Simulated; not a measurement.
**CH8AlNS: density, localisation and related maps**

The calculation's input:

```
crystal:
  periodic: [false, false, false]
  atoms:
    - {symbol: Al, position_ang: [-0.930602, -1.151785, 0.023055]}
    - {symbol: S, position_ang: [0.716809, -1.329151, 1.974057]}
    - {symbol: H, position_ang: [-0.232852, -2.015289, -1.114088]}
    - {symbol: H, position_ang: [-2.308175, -1.505500, 0.726584]}
    - {symbol: H, position_ang: [0.412847, -0.062714, 1.390193]}
    - {symbol: N, position_ang: [-0.511395, 0.644574, 0.016999]}
    - {symbol: C, position_ang: [0.377969, 1.282359, -0.937023]}
    - {symbol: H, position_ang: [1.776933, -1.495917, 1.165576]}
    - {symbol: H, position_ang: [-1.204836, 1.293491, 0.364108]}
    - {symbol: H, position_ang: [0.938944, 2.110547, -0.488983]}
    - {symbol: H, position_ang: [-0.144287, 1.674247, -1.818265]}
    - {symbol: H, position_ang: [1.108644, 0.555138, -1.302112]}
basis:
  gaussian: {orbitals: def2-TZVPP}
hamiltonian: {xc: pbe0, dispersion: d4}
output: {orbitals: {seedname: orbitals}}
```

Run with:

```sh
dft run in.yaml --threads 4 --pin off --events-out ev --progress --plain --max-ram 9574MiB
```

A transition-state structure; geometry: PBE0-D4/def2-TZVP.

These are results of RKS PBE0-D4/def2-TZVPP, not measurements.

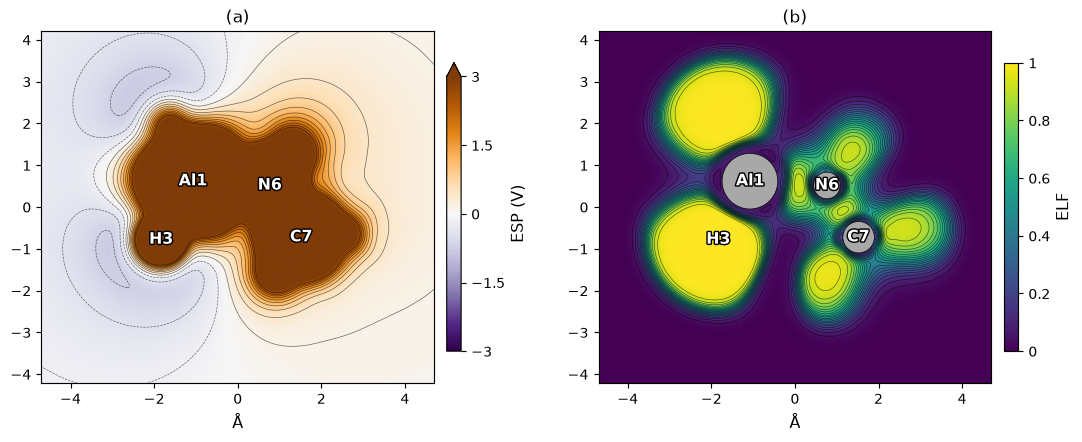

Figure 1. (a) electrostatic potential; (b) ELF on the plane of atoms Al1, N6 and C7. Grey discs cover the atomic cores in the ELF map.

Read the bonding off the picture.

Answer. The section cuts through Al, H, N and C sites.
C–N (1.45 Å): the ELF peaks at about 0.90 between the atoms (localised, covalent bonding).
Al–N (1.84 Å): the ELF peaks at about 0.95 between the atoms (a shared but strongly polarised pair).
Al–H (1.59 Å): the ELF climbs to about 1 towards the hydrogen.
In this plane, outside the dense part of the molecule, the potential is most negative (−0.8 V) near H4, which lies off the plane.

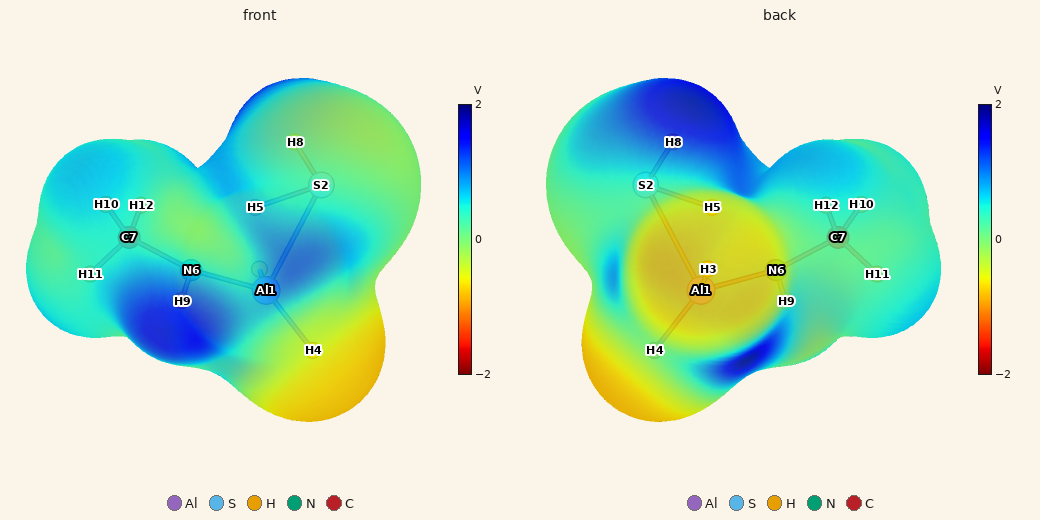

Figure 2. The molecular electrostatic potential painted on the density surface at 0.002 e/bohr³, seen from the front and from behind; red is negative and blue positive.

Which sites attract a positive test charge, and which a negative one?

Answer. A positive charge is drawn to the negative regions and a negative charge to the positive ones. The most negative region (about −0.8 V, or −18 kcal/mol for a unit charge) lies over H3 and H4, the most positive (about +1.8 V, or +42 kcal/mol for a unit charge) over Al1 and H8.

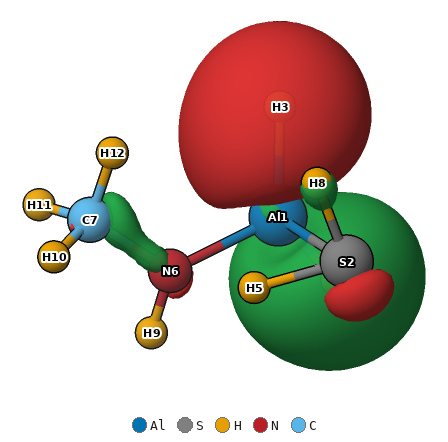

Figure 3. The HOMO−1 at ±0.08 Å⁻³ᐟ² (green and red are the two phases), seen from one side.

Where does this orbital lie, and at what energy?

Answer. Its weight (Hirshfeld) is mainly on Al1 (about 35 %), H4 (about 30 %) and H3 (about 30 %). Its energy is −8.00 eV.

The PBE0-D4/def2-TZVPP run behind this (12 atoms in its input) needed 3.1 s (wall time) on 4 threads of Arm Neoverse V1. The host was shared, and the program was a development build.
